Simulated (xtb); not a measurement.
**C$_{2}$F$_{4}$O: energy and gradient calculation**

C$_{2}$F$_{4}$O, SMILES O=C(F)C(F)(F)F, computed with GFN1-xTB (xtb 6.7.1).

The geometry comes from this level: GFN2-xTB.

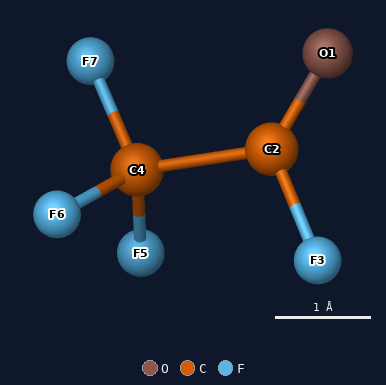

The input geometry (ball-and-stick view, seen at a tilt; atoms are numbered from 1 in the order of the input). Bond lengths as drawn: C–C 1.56 Å, C–F 1.33 to 1.34 Å and C–O 1.17 Å.

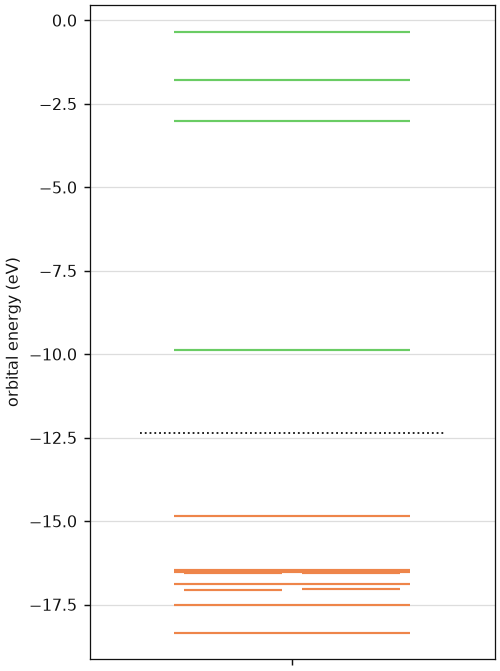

Orbital energies near the frontier; the dotted line parts filled from empty levels, and levels within 0.02 eV of each other stand side by side. Highest filled −14.85 eV, lowest empty −9.86 eV, 4.99 eV apart.

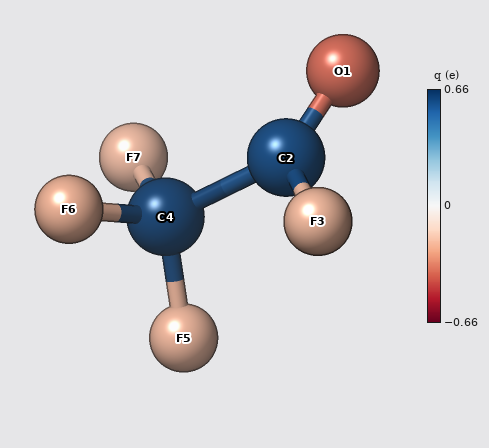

Mulliken charges, as the colour of each atom (ball-and-stick view, seen at a tilt; atoms are numbered from 1 in the order of the input). By element: O −0.38, C +0.60 to +0.63 and F −0.22 to −0.20 e.

The input and output of the run follow.

## The input (coord)
```
$coord
      2.009837117107     -2.657049417530      1.381163029966  o
      0.185174262952     -1.531188387001      0.836543960849  c
     -2.146067473431     -2.329370907520      1.382825988956  f
      0.026172706826      1.041598142632     -0.578653036622  c
     -1.341743343007      0.829665357756     -2.685187439526  f
     -1.052123917147      2.798211959040      0.874376277864  f
      2.318750646700      1.848133252623     -1.211068781489  f
$end
```

## File detailed.inp
```
$chrg 0
$spin 0
$end
```

Command:
```bash
xtb coord --gfn 1 --grad --json --input detailed.inp | tee xtb.out
```

## The program's output
```
* xtb version 6.7.1
   ID    Z sym.   atoms
    1    8 o      1
    2    6 c      2, 4
    3    9 f      3, 5-7

           -------------------------------------------------
          |                Calculation Setup                |
           -------------------------------------------------

          program call               : xtb coord --gfn 1 --grad --json --input detailed.inp
          coordinate file            : coord
          omp threads                :                     1

           -------------------------------------------------
          |                 G F N 1 - x T B                 |
           -------------------------------------------------

      * Hamiltonian:
        H0-scaling (s, p, d)           1.850000    2.250000    2.000000
        zeta-weighting                 0.000000
      * Dispersion:
        s8                             2.400000
        a1                             0.630000
        a2                             5.000000
        s9                             0.000000
      * Repulsion:
        kExp                           1.500000
        rExp                           1.000000
      * Coulomb:
        alpha                          2.000000
        third order                    atomic
        anisotropic                    false
      * Halogen bond correction:
        rad-scale                      1.300000
        damping                        0.440000

          ...................................................
          :                      SETUP                      :
          :.................................................:
          :  # basis functions                  28          :
          :  # atomic orbitals                  28          :
          :  # shells                           14          :
          :  # electrons                        42          :
          :  # halogen bonds                     0          :
          :  max. iterations                   250          :
          :  Hamiltonian                  GFN1-xTB          :
          :  restarted?                      false          :
          :  GBSA solvation                  false          :
          :  PC potential                    false          :
          :  electronic temp.          300.0000000     K    :
          :  accuracy                    1.0000000          :
          :  -> integral cutoff          0.2500000E+02      :
          :  -> integral neglect         0.1000000E-07      :
          :  -> SCF convergence          0.1000000E-05 Eh   :
          :  -> wf. convergence          0.2000000E-04 e    :
          :  Broyden damping             0.4000000          :
          :  net charge                          0          :
          :  unpaired electrons                  0          :
          ...................................................

 iter      E             dE          RMSdq      gap      omega  full diag
   1    -29.4035947 -0.294036E+02  0.728E+00    5.77       0.0  T
   2    -29.5698386 -0.166244E+00  0.424E+00    4.85       1.0  T
   3    -29.5767936 -0.695502E-02  0.226E+00    5.11       1.0  T
   4    -29.5785562 -0.176255E-02  0.311E-01    4.90       1.0  T
   5    -29.5793446 -0.788418E-03  0.287E-02    4.98       1.3  T
   6    -29.5793518 -0.718504E-05  0.629E-03    4.99       6.0  T
   7    -29.5793520 -0.242543E-06  0.659E-04    4.99      57.3  T
   8    -29.5793520 -0.866603E-09  0.222E-04    4.99     170.3  T
   9    -29.5793520 -0.728768E-10  0.146E-05    4.99    2585.6  T
  10    -29.5793520 -0.927258E-12  0.455E-06    4.99    8311.3  T

   *** convergence criteria satisfied after 10 iterations ***

         #    Occupation            Energy/Eh            Energy/eV
      -------------------------------------------------------------
         1        2.0000           -0.9576006             -26.0576
       ...           ...                  ...                  ...
        15        2.0000           -0.6263462             -17.0437
        16        2.0000           -0.6208482             -16.8941
        17        2.0000           -0.6086739             -16.5629
        18        2.0000           -0.6082934             -16.5525
        19        2.0000           -0.6072366             -16.5237
        20        2.0000           -0.6049933             -16.4627
        21        2.0000           -0.5458919             -14.8545 (HOMO)
        22                         -0.3624977              -9.8641 (LUMO)
        23                         -0.1109278              -3.0185
        24                         -0.0659421              -1.7944
        25                         -0.0126257              -0.3436
        26                         -0.0115349              -0.3139
       ...                                ...                  ...
        28                          0.7453401              20.2817
      -------------------------------------------------------------
                  HL-Gap            0.1833942 Eh            4.9904 eV
             Fermi-level           -0.4541948 Eh          -12.3593 eV

 SCC (total)                   0 d,  0 h,  0 min,  0.004 sec
 SCC setup                      ...        0 min,  0.000 sec (  1.277%)
 Dispersion                     ...        0 min,  0.000 sec (  0.576%)
 classical contributions        ...        0 min,  0.000 sec (  0.115%)
 integral evaluation            ...        0 min,  0.001 sec ( 23.555%)
 iterations                     ...        0 min,  0.001 sec ( 34.598%)
 molecular gradient             ...        0 min,  0.001 sec ( 37.457%)
 printout                       ...        0 min,  0.000 sec (  2.176%)

         :::::::::::::::::::::::::::::::::::::::::::::::::::::
         ::                     SUMMARY                     ::
         :::::::::::::::::::::::::::::::::::::::::::::::::::::
         :: total energy             -29.480002840454 Eh    ::
         :: gradient norm              0.016265552408 Eh/a0 ::
         :: HOMO-LUMO gap              4.990411441844 eV    ::
         ::.................................................::
         :: SCC energy               -29.579352042471 Eh    ::
         :: -> electrostatic           0.118154914309 Eh    ::
         :: repulsion energy           0.100979402002 Eh    ::
         :: dispersion energy         -0.001630199984 Eh    ::
         :: halogen bond corr.         0.000000000000 Eh    ::
         :: add. restraining           0.000000000000 Eh    ::
         :: total charge               0.000000000000 e     ::
         :::::::::::::::::::::::::::::::::::::::::::::::::::::

           -------------------------------------------------
          |                Property Printout                |
           -------------------------------------------------

    * Orbital Energies and Occupations

         #    Occupation            Energy/Eh            Energy/eV
      -------------------------------------------------------------
         1        2.0000           -0.9576006             -26.0576
       ...           ...                  ...                  ...
         9        2.0000           -0.7088454             -19.2887
        10        2.0000           -0.6945648             -18.9001
        11        2.0000           -0.6853421             -18.6491
        12        2.0000           -0.6739299             -18.3386
        13        2.0000           -0.6436516             -17.5147
        14        2.0000           -0.6265572             -17.0495
        15        2.0000           -0.6263462             -17.0437
        16        2.0000           -0.6208482             -16.8941
        17        2.0000           -0.6086739             -16.5629
        18        2.0000           -0.6082934             -16.5525
        19        2.0000           -0.6072366             -16.5237
        20        2.0000           -0.6049933             -16.4627
        21        2.0000           -0.5458919             -14.8545 (HOMO)
        22                         -0.3624977              -9.8641 (LUMO)
        23                         -0.1109278              -3.0185
        24                         -0.0659421              -1.7944
        25                         -0.0126257              -0.3436
        26                         -0.0115349              -0.3139
        27                          0.0585800               1.5940
        28                          0.7453401              20.2817
      -------------------------------------------------------------
                  HL-Gap            0.1833942 Eh            4.9904 eV
             Fermi-level           -0.4541948 Eh          -12.3593 eV

  Mulliken/CM5 charges         n(s)   n(p)   n(d)
     1     -0.38279 -0.42694   1.702  4.681  0.000
     2      0.59868  0.66219   1.004  2.397  0.000
     3     -0.19783 -0.21671   1.825  5.373  0.000
     4      0.63197  0.69250   1.009  2.359  0.000
     5     -0.21819 -0.23855   1.810  5.408  0.000
     6     -0.21834 -0.23868   1.810  5.408  0.000
     7     -0.21350 -0.23382   1.807  5.407  0.000

Wiberg/Mayer (AO) data.
largest (>0.10) Wiberg bond orders for each atom

 ---------------------------------------------------------------------------
     #   Z sym  total        # sym  WBO       # sym  WBO       # sym  WBO
 ---------------------------------------------------------------------------
     1   8      2.128 --     2      1.903     3      0.149
     2   6      3.830 --     1      1.903     3      0.983     4      0.865
     3   9      1.174 --     2      0.983     1      0.149
     4   6      3.790 --     7      0.955     5      0.945     6      0.944
                             2      0.865
     5   9      1.081 --     4      0.945
     6   9      1.081 --     4      0.944
     7   9      1.086 --     4      0.955
 ---------------------------------------------------------------------------

Topologies differ in total number of bonds
Writing topology from bond orders to xtbtopo.mol

 dipole moment from electron density (au)
     X       Y       Z
  -0.3702   0.1301  -0.0594  total (Debye):    1.009

           -------------------------------------------------
          | TOTAL ENERGY              -29.480002840454 Eh   |
          | GRADIENT NORM               0.016265552408 Eh/α |
          | HOMO-LUMO GAP               4.990411441844 eV   |
           -------------------------------------------------

------------------------------------------------------------------------
------------------------------------------------------------------------
 total:
 *  cpu-time:     0 d,  0 h,  0 min,  0.008 sec
 * ratio c/w:     1.000 speedup
 SCF:
 *  cpu-time:     0 d,  0 h,  0 min,  0.004 sec
 * ratio c/w:     1.000 speedup
```

## Standard error
```
normal termination of xtb
```

## Results in brief

- outcome: converged
- electrons treated: 42
- total energy: −29.480003 hartree
- dispersion energy: −0.001630 hartree
- basis functions: 28
- largest force: 0.472 eV/Å
- HOMO: −14.85 eV
- LUMO: −9.86 eV
- dipole moment: 1.01 D
- hardware: 1 thread of Arm Neoverse V2, 112 GiB of memory available, shared host
- peak memory: 0.071 GiB
